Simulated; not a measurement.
# Single-point calculation, with input and output: C$_{2}$H$_{6}$Si

- system: C$_{2}$H$_{6}$Si (Si(vinyl)H3)
- method: RKS B3LYP-D3/6-31G*

The geometry comes from this level: PBE-D4/def2-TZVP.

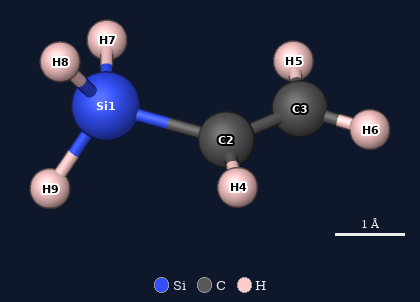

**Figure 1.** The structure as given in the input (ball-and-stick view, seen at a tilt; atoms are numbered from 1 in the order of the input). Bond lengths as drawn: C–C 1.34 Å, C–H 1.09 to 1.10 Å, C–Si 1.87 Å and H–Si 1.50 Å.

The input:
```yaml
crystal:
  periodic: [false, false, false]
  atoms:
    - {symbol: Si, position_ang: [-0.219114, 0.280339, -1.244743]}
    - {symbol: C, position_ang: [-0.379040, 0.129828, 0.610268]}
    - {symbol: C, position_ang: [0.534721, -0.470499, 1.385156]}
    - {symbol: H, position_ang: [-1.268303, 0.553573, 1.092719]}
    - {symbol: H, position_ang: [1.442996, -0.913099, 0.966030]}
    - {symbol: H, position_ang: [0.418939, -0.548104, 2.470180]}
    - {symbol: H, position_ang: [1.068406, -0.345106, -1.679356]}
    - {symbol: H, position_ang: [-0.239507, 1.717227, -1.666358]}
    - {symbol: H, position_ang: [-1.359098, -0.404148, -1.933906]}
basis:
  gaussian: {orbitals: "6-31G*", final_grid: {core_spheres: 5, valence_spheres: 4, degree: 11}}
hamiltonian: {xc: {name: B3LYP-D3}}
scf: {omitted_lower_state_checks: [starts]}
output: {forces: true}
```

Hardware: 4 threads of Arm Neoverse V1, 23 GiB of memory available, shared host.

Launch command:
```bash
dft run in.yaml --threads 4 --pin off --events-out ev --progress --plain --max-ram 3916MiB
```

Log:
```
Error: YAML parse error: error: line 15 column 19: hamiltonian.xc: no functional is named "B3LYP-D3"; the names, which are not case-sensitive, are SVWN5, SPW92, PBE, PBE0, PBEsol, revPBE, revPBE0, RPBE, rPW86-PBE, HSE06, wPBEh, LC-wPBE, HISS, HF, BLYP, B3LYP, B3LYP5, BHLYP, CAM-B3LYP, r2SCAN, r2SCANh, r2SCAN0, r2SCAN50, B97, wB97, wB97X, wB97X-V, B97M-V, wB97M-V, B2PLYP, B2GP-PLYP, PBE0-DH, PBE-QIDH
  --> <input>:15:19
   |
13 | basis:
14 |   gaussian: {orbitals: "6-31G*", final_grid: {core_spheres: 5, valence_spheres: 4, …
15 | hamiltonian: {xc: {name: B3LYP-D3}}
   |                   ^ hamiltonian.xc: no functional is named "B3LYP-D3"; the names, which are not case-sensitive, are SVWN5, SPW92, PBE, PBE0, PBEsol, revPBE, revPBE0, RPBE, rPW86-PBE, HSE06, wPBEh, LC-wPBE, HISS, HF, BLYP, B3LYP, B3LYP5, BHLYP, CAM-B3LYP, r2SCAN, r2SCANh, r2SCAN0, r2SCAN50, B97, wB97, wB97X, wB97X-V, B97M-V, wB97M-V, B2PLYP, B2GP-PLYP, PBE0-DH, PBE-QIDH
16 | scf: {omitted_lower_state_checks: [starts]}
17 | output: {forces: true}
   |
```

What the run reported:

| quantity | value |
| --- | --- |
| outcome | refused by the program |

The input was spoiled on purpose: method. The program refused the input: “YAML parse error: error: line 15 column 19: hamiltonian.xc: no functional is named "B3LYP-D3" …”

Time and hardware: the run behind this (9 atoms in its input) lasted 0.05 s of wall time on 4 threads of Arm Neoverse V1. The machine was shared, and the program was a development build.
